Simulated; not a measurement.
System: Db²⁺ (Z = 105, 103 electrons), configuration [Rn] 5f14 6d2 7s1. Level of theory: scalar-relativistic Kohn-Sham, PBEsol, spin-unpolarised, spherical densities, finite nucleus. Computed with the in-house radial solver.

```
Z 105
configuration [Rn] 5f14 6d2 7s1
relativity scalar-relativistic
functional pbe_sol,pbe_sol
spin unpolarised
nucleus finite rms 5.9599 fm
c 137.035999084
```

Wanted: the electron density ρ(r) on a logarithmic scale.

The density falls from 6.8×10⁶ electrons/bohr³ at the inner end (r = 0.00048 bohr) to 0.001 at r = 4.10 bohr, a common measure of the size of an atom or ion. The steps in the slope mark the shells; the radial density has its minima at 0.014, 0.061, 0.17 and 0.46 bohr.

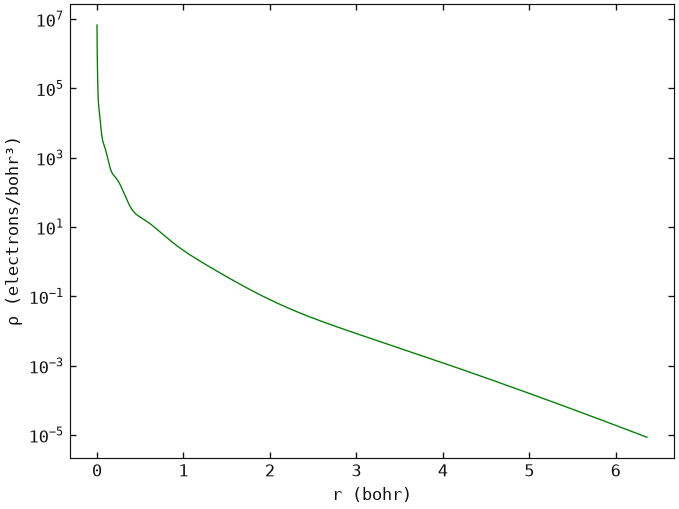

Time and hardware: the run behind this took 0.18 s of wall time on one thread (processor not recorded).
